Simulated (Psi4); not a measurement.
# C3HO (SMILES [CH]=C=C=O) at UBLYP/def2-SVPD

What is the energy change on altering one bond length of C3HO at UBLYP/def2-SVPD? 

The calculation is run with Psi4 1.11.

## (1) Starting point

C3HO: 5 atoms, total charge 0, spin state doublet. As SMILES, `[CH]=C=C=O`. Geometry: relaxed at GFN2-xTB.

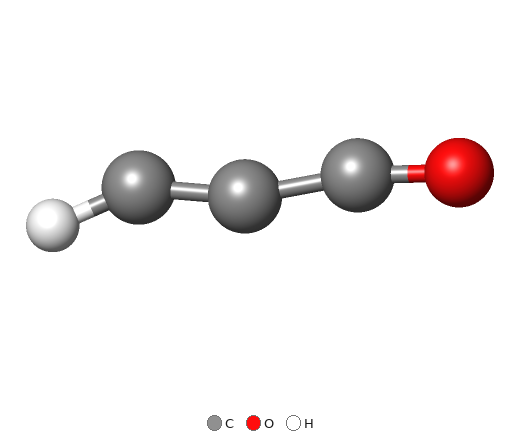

Viewed from a chosen angle; carbon grey, oxygen red, hydrogen white.

## (2) Energy and forces at UBLYP/def2-SVPD

The input, job.inp:

```
memory 1600 mb

molecule system {
  0 2
  C     -0.223530     1.255810    -0.274060
  C     -0.061950     0.034640    -0.050480
  C      0.402120    -1.089620     0.408370
  O      0.664770    -2.192990     0.702840
  H     -0.781410     1.992160    -0.786660
  units angstrom
  symmetry c1
  no_reorient
  no_com
}

set {
  basis def2-SVPD
  reference uks
  puream true
  e_convergence 1e-09
  d_convergence 1e-08
  scf_type pk
  dft_radial_points 99
  dft_spherical_points 590
  maxiter 200
}

e, wfn = gradient('blyp', return_wfn=True)
```

Command:

```
$ psi4 job.inp job.out -n 1
```

job.out:

```text
[...]
  Running in c1 symmetry.
[...]
  Nuclear repulsion =   82.552425548411193
[...]
  Multiplicity = 2
[...]
  Nalpha       = 14
  Nbeta        = 13
[...]
    Number of basis functions: 91
[...]
   @UKS iter   1:  -189.56702639878034   -1.47585e-01   7.75507e-03 DIIS/ADIIS
[...]
   @UKS iter  15:  -189.83889215745677   -9.37916e-13   2.21996e-09 DIIS
[...]
   @S^2 Observed:                7.555550264E-01
[...]
    Orbital Energies [Eh]
    ---------------------
    Alpha Occupied:
       1A    -18.869088     2A    -10.053913     3A     -9.977849
       4A     -9.966567     5A     -1.020451     6A     -0.736312
       7A     -0.634608     8A     -0.482548     9A     -0.458202
      10A     -0.419072    11A     -0.418771    12A     -0.300685
      13A     -0.295940    14A     -0.158875
    Alpha Virtual:
      15A     -0.134650    16A     -0.009809    17A      0.022466
      18A      0.043162    19A      0.065283    20A      0.077729
      21A      0.085061    22A      0.087931    23A      0.123776
      24A      0.132904    25A      0.156650    26A      0.162358
[...]
  @UKS Final Energy:  -189.83889215745677
   => Energetics <=
    Nuclear Repulsion Energy =             82.5524255484111933
    One-Electron Energy =                -419.4551629718940831
    Two-Electron Energy =                 172.0905689317260681
    DFT Exchange-Correlation Energy =     -25.0267236656999330
    Empirical Dispersion Energy =           0.0000000000000000
    VV10 Nonlocal Energy =                  0.0000000000000000
    Total Energy =                       -189.8388921574567689
[...]
 Multipole Moments:
 ------------------------------------------------------------------------------------
     Multipole            Electronic (a.u.)      Nuclear  (a.u.)        Total (a.u.)
 ------------------------------------------------------------------------------------
 L = 1.  Multiply by 2.5417464519 to convert [e a0] to [Debye]
 Dipole X            :        -10.1915135            9.8957209           -0.2957926
 Dipole Y            :         27.6554162          -27.1114850            0.5439313
 Dipole Z            :        -10.3718037           10.0893234           -0.2824803
 Magnitude           :                                                    0.6805509
[...]
  -Total Gradient:
     Atom            X                  Y                   Z
    ------   -----------------  -----------------  -----------------
       1       -0.007929161049    -0.023985439820    -0.004689288418
       2        0.002490713040     0.012902707174     0.001201463704
       3       -0.001592378590    -0.002503612311    -0.001352167604
       4       -0.007208436423     0.029801585092    -0.007964872676
       5        0.014239136549    -0.016215412235     0.012804814448
[...]
```

It took 47 s on 1 thread of AMD EPYC 7R43 (Zen 3), shared host; peak memory 0.67 GiB.

## (3) The distorted shape, same level

The input, input.json:

```json
{
  "schema_name": "qcschema_input",
  "schema_version": 1,
  "molecule": {
    "schema_name": "qcschema_molecule",
    "schema_version": 2,
    "symbols": ["C", "C", "C", "O", "H"],
    "geometry": [-0.46820421, 2.71923275, -0.58126464, -0.11706853, 0.06546011, -0.09539337, 0.75989667, -2.05908338, 0.77170746, 1.25623324, -4.14415049, 1.32817511, -1.52244462, 4.11073258, -1.54993825],
    "molecular_charge": 0,
    "molecular_multiplicity": 2,
    "fix_symmetry": "c1"
  },
  "driver": "gradient",
  "model": {
    "method": "blyp",
    "basis": "def2-SVPD"
  },
  "keywords": {
    "reference": "uks",
    "puream": true,
    "e_convergence": 1e-09,
    "d_convergence": 1e-08,
    "scf_type": "pk",
    "dft_radial_points": 99,
    "dft_spherical_points": 590,
    "maxiter": 200,
    "scf_properties": ["WIBERG_LOWDIN_INDICES", "QUADRUPOLE", "MULLIKEN_CHARGES"]
  }
}
```

Command:

```
$ psi4 --qcschema input.json -n 1 --memory 1600MB
```

stdout, cut to the lines that bear on the results:

```text
[...]
  Running in c1 symmetry.
[...]
  Nuclear repulsion =   79.533104604922443
[...]
  Multiplicity = 2
[...]
  Nalpha       = 14
  Nbeta        = 13
[...]
    Number of basis functions: 91
[...]
   @UKS iter   1:  -189.59487592052875   -3.35763e-01   7.13343e-03 ADIIS/DIIS
[...]
   @UKS iter  15:  -189.81536286348373   -2.77680e-11   3.74464e-09 DIIS
[...]
   @S^2 Observed:                7.593236398E-01
[...]
  @UKS Final Energy:  -189.81536286348373
   => Energetics <=
    Nuclear Repulsion Energy =             79.5331046049224426
    One-Electron Energy =                -413.4389148543629062
    Two-Electron Energy =                 168.9970361617598940
    DFT Exchange-Correlation Energy =     -24.9065887758031295
    Empirical Dispersion Energy =           0.0000000000000000
    VV10 Nonlocal Energy =                  0.0000000000000000
    Total Energy =                       -189.8153628634837276
[...]
 Multipole Moments:
 ------------------------------------------------------------------------------------
     Multipole            Electronic (a.u.)      Nuclear  (a.u.)        Total (a.u.)
 ------------------------------------------------------------------------------------
 L = 1.  Multiply by 2.5417464519 to convert [e a0] to [Debye]
 Dipole X            :          0.6525997           -0.9463812           -0.2937814
 Dipole Y            :         -1.8939121            2.5314435            0.6375315
 Dipole Z            :          0.6734487           -0.9614189           -0.2879702
 Magnitude           :                                                    0.7587363
 L = 2.  Multiply by 1.3450342976 to convert [e a0^2] to [Debye ang]
 Quadrupole XX       :        -33.1352957           16.4424684          -16.6928273
 Quadrupole XY       :         55.0162761          -56.3127745           -1.2964983
[...]
  Mulliken Charges: (a.u.)
   Center  Symbol    Alpha    Beta     Spin     Total
[...]
  -Total Gradient:
     Atom            X                  Y                   Z
    ------   -----------------  -----------------  -----------------
       1       -0.045975162377     0.145803284366    -0.048495756087
       2        0.029001089536    -0.142531003584     0.034493564770
       3        0.006227780049    -0.018614670812     0.006248342376
       4       -0.009533634436     0.027356734355    -0.009696245819
       5        0.020280101004    -0.012014331341     0.017450292445
[...]
```

The result, in JSON:

```text
{
 "driver": "gradient",
 "model": {
  "method": "blyp",
  "basis": "def2-SVPD"
 },
 "success": true,
 "return_result": [-0.04597516237696957, 0.1458032843656431, -0.048495756086877506, 0.02900108953640218, -0.14253100358443352, 0.03449356477001733, 0.006227780049400285, -0.01861467081233134, 0.006248342375528498, -0.009533634436076133, 0.02735673435523034, -0.009696245819081989, 0.020280101004309686, -0.012014331341050982, 0.017450292445287424],
 "properties": {
  "calcinfo_nbasis": 91,
  "calcinfo_nmo": 91,
  "calcinfo_nalpha": 14,
  "calcinfo_nbeta": 13,
  "calcinfo_natom": 5,
  "nuclear_repulsion_energy": 79.53310460492244,
  "return_energy": -189.81536286348373,
  "return_gradient": [-0.04597516237696957, 0.1458032843656431, -0.048495756086877506, 0.02900108953640218, -0.14253100358443352, 0.03449356477001733, 0.006227780049400285, -0.01861467081233134, 0.006248342375528498, -0.009533634436076133, 0.02735673435523034, -0.009696245819081989, 0.020280101004309686, -0.012014331341050982, 0.017450292445287424],
  "scf_one_electron_energy": -413.4389148543629,
  "scf_two_electron_energy": 168.9970361617599,
  "scf_xc_energy": -24.90658877580313,
  "scf_dipole_moment": [-0.29378140720394685, 0.6375314811616748, -0.28797020126354755],
  "scf_total_energy": -189.81536286348373,
  "scf_total_gradient": [-0.04597516237696957, 0.1458032843656431, -0.048495756086877506, 0.02900108953640218, -0.14253100358443352, 0.03449356477001733, 0.006227780049400285, -0.01861467081233134, 0.006248342375528498, -0.009533634436076133, 0.02735673435523034, -0.009696245819081989, 0.020280101004309686, -0.012014331341050982, 0.017450292445287424],
  "scf_iterations": 15
 }
}
```

Run time: 53 s. Hardware: 1 thread of AMD EPYC 7R43 (Zen 3), shared host; peak memory 0.67 GiB.

## (4) Results

At UBLYP/def2-SVPD:

| quantity | value |
| --- | --- |
| first shape: total energy | -189.83889 Eh |
| first shape: dipole moment | 1.73 D |
| first shape: HOMO energy (highest over α and β) | -4.32 eV |
| first shape: LUMO energy (lowest over α and β) | -3.66 eV |
| first shape: ⟨S²⟩ | 0.756 |
| first shape: largest force on an atom | 1.629 eV/Å |
| distorted shape: total energy | -189.81536 Eh |
| distorted shape: dipole moment | 1.93 D |
| distorted shape: HOMO energy (highest over α and β) | -4.85 eV |
| distorted shape: LUMO energy (lowest over α and β) | -4.19 eV |
| distorted shape: ⟨S²⟩ | 0.759 |
| distorted shape: largest force on an atom | 8.247 eV/Å |
| energy change with the C1–C2 bond stretched from 1.252 to 1.440 Å | 0.640 eV |

**Reading.** With the C1–C2 bond stretched from 1.252 to 1.440 Å the energy rises by 0.64 eV (14.8 kcal/mol). The first shape isn't relaxed at this level, so the change isn't measured from a minimum. The largest force (first shape) is 1.63 eV/Å: the shape isn't a stationary point for this species at this level.
